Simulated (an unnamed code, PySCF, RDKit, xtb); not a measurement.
**Solving C2H6Cl2Sn, step by step**

Only the formula C2H6Cl2Sn is given. Aim: find the structure of lowest free energy at 298.15 K, then its properties.

The funnel: GFN2-xTB relaxations, single points with a density functional, relaxations at PBE0-D3(BJ)/def2-SVP, harmonic vibrations, and a last energy at a higher level. All values are calculated.

6 further runs of the same task are left out: 6 set aside as unsound or not needed.

**1. Drawing up candidates**

All bonding patterns within simple valence rules are listed by program: one Lewis structure each, at most two rings and one unusual centre or charged pair. O–O, O–halogen and N–halogen bonds and N–N–N chains are not drawn. That gives 10 candidates.

```tsv
label	SMILES	spin
c095	[CH3][SnH2][CH](Cl)Cl	singlet
c109	[CH3][Sn]([CH3])([Cl])[Cl]	singlet
c260	ClC[CH2][SnH2][Cl]	singlet
c513	C[C@H](Cl)[SnH2][Cl]	singlet
c530	C[CH2][SnH]([Cl])[Cl]	singlet
c711	Cl[CH2][SnH2][CH2]Cl	singlet
c720	ClC[C@H](Cl)[SnH3]	singlet
c729	C[C](Cl)(Cl)[SnH3]	singlet
c767	ClC(Cl)[CH2][SnH3]	singlet
c781	[CH3][Sn@H]([Cl])[CH2]Cl	singlet
```

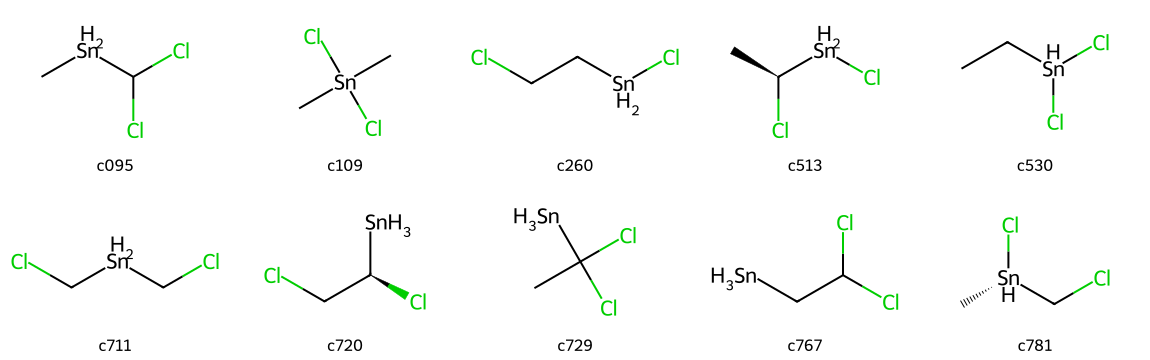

Structural formulas of the candidates.

Candidates are built by distance geometry, with a force field where one applies, in up to four conformers (letters a to d). 16 starts with atoms placed at random are added, to find patterns that the rules miss.

Q: Predict the outcome of this search (final energies at CCSD(T)/def2-SVP + MP2/def2-TZVPP - MP2/def2-SVP).

| quantity | value |
| --- | --- |
| lowest structure found | [CH3][Sn]([CH3])([Cl])[Cl], singlet, C2v |
| next finalist | C[CH2][SnH]([Cl])[Cl], singlet, 13.4 kcal/mol higher in G |
| share at equilibrium, among the finalists | 100.0 % |
| harmonic wavenumbers, lowest and highest (PBE0-D3(BJ)/def2-SVP) | 22 and 3210 cm⁻¹ |
| rotational constants, same geometry | 0.06213, 0.04598, 0.04077 cm⁻¹ |
| dipole moment (PBE0/def2-SVPD) | 4.05 D |
| HOMO energy (PBE0/def2-SVPD) | -8.42 eV |
| LUMO energy (PBE0/def2-SVPD) | -1.16 eV |
| HOMO–LUMO gap (PBE0/def2-SVPD) | 7.26 eV |
| lowest excitation (TD-B3LYP/def2-SVPD) | 5.89 eV (f = 0.106) |
| lowest triplet excitation, same level, Tamm-Dancoff | 5.20 eV |
| vertical ionisation energy | 10.19 eV |
| vertical electron affinity | -0.31 eV (unbound: the value depends on the basis) |
| vertical triplet less singlet | +5.50 eV |

The lowest structure found is `[CH3][Sn]([CH3])([Cl])[Cl]`. Among the finalists first place is clear (13.4 kcal/mol); structures outside the list aren't covered. HF/STO-3G, r2SCAN-D4/def2-SVP, PBE0-D3(BJ)/def2-SVP, HF/def2-SVP and MP2/def2-SVP already put its bonding pattern lowest among the structures in one piece; GFN2-xTB favours the singlet C[CH2][SnH]([Cl])[Cl]. Spin-orbit coupling, which matters for elements this heavy, is left out. 2 minima inside the window were never screened. The search is not exhaustive (a finite list of starts, one conformer a finalist), so a lower isomer can't be ruled out. Patterns outside the rules of the enumeration were met only by chance. The lowest isomer need not be the one that is made and kept in a bottle, which depends on barriers.
